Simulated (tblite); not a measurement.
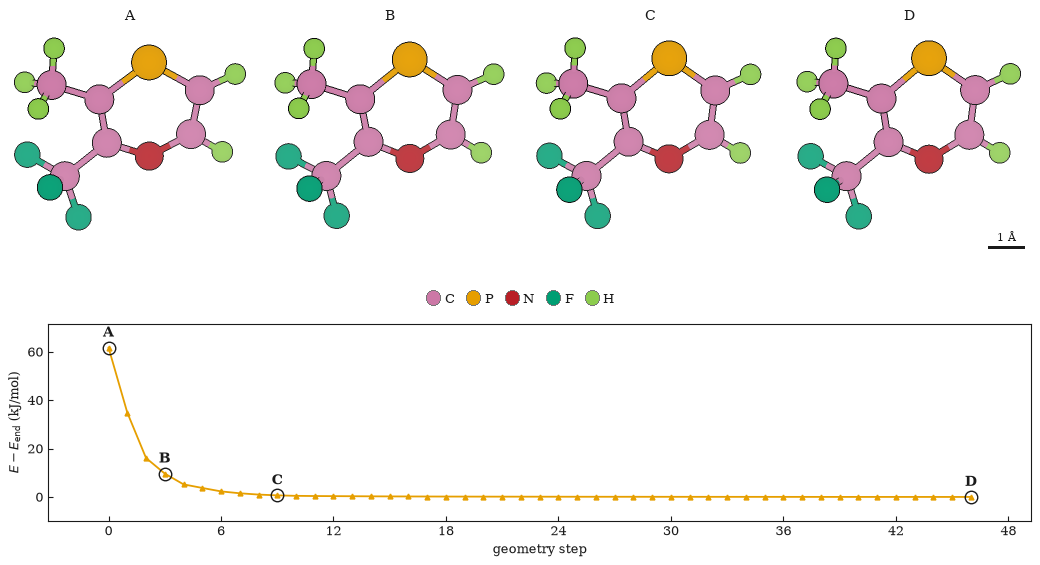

Frames of a relaxation of C6H5F3NP, marked on the history of the run. A ball-and-stick model, seen at a tilt.

These are results of tblite, GFN2-xTB geometry optimisation, gas phase, not measurements. 

What happens along the run?

Answer. After 46 geometry steps the energy has fallen by 61.7 kJ/mol. The largest moves after the best rigid fit, 0.14 Å, are those of F and H atoms. By element the largest moves are H 0.14 Å, F 0.14 Å, C 0.13 Å, P 0.13 Å, N 0.09 Å. Some distances before and after: C–F 1.381 → 1.330 Å, C–F 1.390 → 1.348 Å, C–H 1.127 → 1.089 Å, C–P 1.765 → 1.732 Å. Bond angles that change, for instance: C–P–C 109.3° → 99.8°, P–C–C 114.6° → 123.8°, C–N–C 130.3° → 121.3°. Cost: 0.36 s on 1 thread of Arm Neoverse V1, with other jobs on the host. From step 0 to 3: the P atom moves most (0.09 Å), energy −52.1 kJ/mol. From step 3 to 9: an H atom moves most (0.09 Å), energy −9.00 kJ/mol. From step 9 to 46: an F atom moves most (0.07 Å), energy −0.66 kJ/mol.

```csv
step,"E − E(0), kJ/mol"
0,0.00
1,-26.83
2,-45.61
3,-52.06
4,-56.51
5,-57.99
6,-59.42
7,-60.20
8,-60.73
9,-61.06
10,-61.26
12,-61.38
14,-61.46
16,-61.52
18,-61.55
19,-61.57
21,-61.59
23,-61.61
25,-61.63
27,-61.64
29,-61.65
31,-61.66
33,-61.67
35,-61.68
37,-61.69
38,-61.70
40,-61.70
42,-61.71
44,-61.71
46,-61.71
```
